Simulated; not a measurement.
## CaS (model cell, started as zinc blende): heat capacity C_V against temperature, fitted and tested on a withheld row

System: CaS (model cell, started as zinc blende), 1 Ca and 1 S in the cell, space group F-43m. Cell as run: a = 4.404, b = 4.404, c = 4.404 Å, angles 60.0, 60.0, 60.0°, 2 atoms. From the study “CaS (model cell, started as zinc blende): phonons and vibrational spectra”.

Method: DFT PBEsol, scalar-relativistic, plane waves, PAW; PAW set soft_1. Settings shared by all rows: cutoff 420 eV, 8×8×8 k-mesh, 4×4×4 q-mesh, fixed occupations, PAW set soft 1. The program's warnings: phonon interpolation lacks quadrupole term. Without the field, the optical modes at Γ form one degenerate level at 264 cm⁻¹. With the macroscopic field of the longitudinal modes the top of the zone-centre spectrum lies at 344 cm⁻¹, against 264 cm⁻¹ without it. The starting cell was built on a prototype and not taken from a measurement, so the phase need not exist. These are harmonic frequencies at zero temperature: anharmonic shifts, linewidths and thermal expansion are left out.

Harmonic thermodynamic functions per atom, from the density of states. Interpolated from a 4×4×4 q mesh.

The table, with one value held back:

| temperature (K) | heat capacity C_V (J/mol-atom/K) |
| --- | --- |
| 0 | 0.00 |
| 50 | 6.60 |
| 100 | 14.03 |
| 200 | 20.94 |
| 300 | 23.00 |
| 400 | 23.82 |
| 500 | 24.21 |
| 600 | 24.43 |
| 700 | 24.56 |
| 800 | 24.65 |
| 900 | 24.71 |
| 1000 | ? |

Fit the rows given and predict the heat capacity C_V at temperature = 1000 K.

**Law.** At high temperature the harmonic heat capacity approaches 3R as C_V = 3R (1 − Θ²/20T² + b/T⁴), a parabola in 1/T², with Θ the second-moment Debye temperature. Only rows above 0.85 × 3R are used. In symbols, C_V = c0 + c1 w + c2 w², w = 10⁴/T², with heat capacity C_V in J/mol-atom/K.

**Fit.** Least squares on 7 rows gives c0 = 24.9352, c1 = -18.4624 and c2 = 9.4368.

| temperature (K) | w | computed | fit | computed − fit |
| --- | --- | --- | --- | --- |
| 300 | 0.11111 | 23.00 | 23.000 | 0.000 |
| 400 | 0.0625 | 23.82 | 23.818 | 0.002 |
| 500 | 0.04 | 24.21 | 24.212 | -0.002 |
| 600 | 0.027778 | 24.43 | 24.430 | 0.000 |
| 700 | 0.020408 | 24.56 | 24.562 | -0.002 |
| 800 | 0.015625 | 24.65 | 24.649 | 0.001 |
| 900 | 0.012346 | 24.71 | 24.709 | 0.001 |

The intercept, 24.94, stands against 3R = 24.94 J/(mol K). From the linear term, Θ = √(−20 × 10⁴ c1 / c0) = 385 K.

**Prediction.** At temperature = 1000 K, w = 0.01, so the law predicts 24.752 J/mol-atom/K. The computed value is 24.76 J/mol-atom/K, 0.008 above the prediction (under 0.1 % of it). The row lies beyond the fitted rows, so this is an extrapolation. The miss is 5.8 times the rms residual of the fit, 0.001.

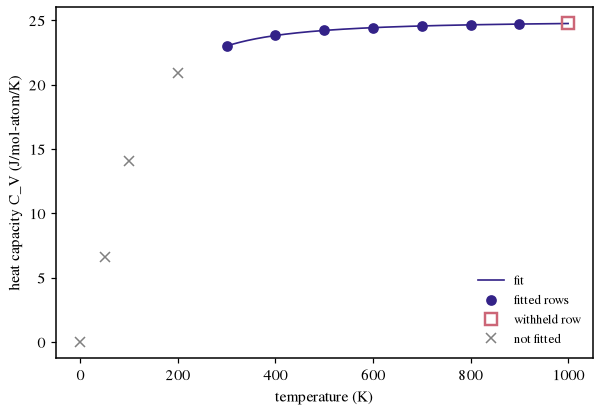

The rows, the fitted law and the withheld row.

The run (DFPT phonons, PBEsol, CaS, 2 atoms, k-mesh 8×8×8, cutoff 420 eV, q-mesh 4×4×4) took 71 s on 4 threads of Arm Neoverse V2, shared host.

[Hosts, paths, dates, database ids (printed as entryN), source tags and the programs' standing remarks are cut or masked in the printed files.]
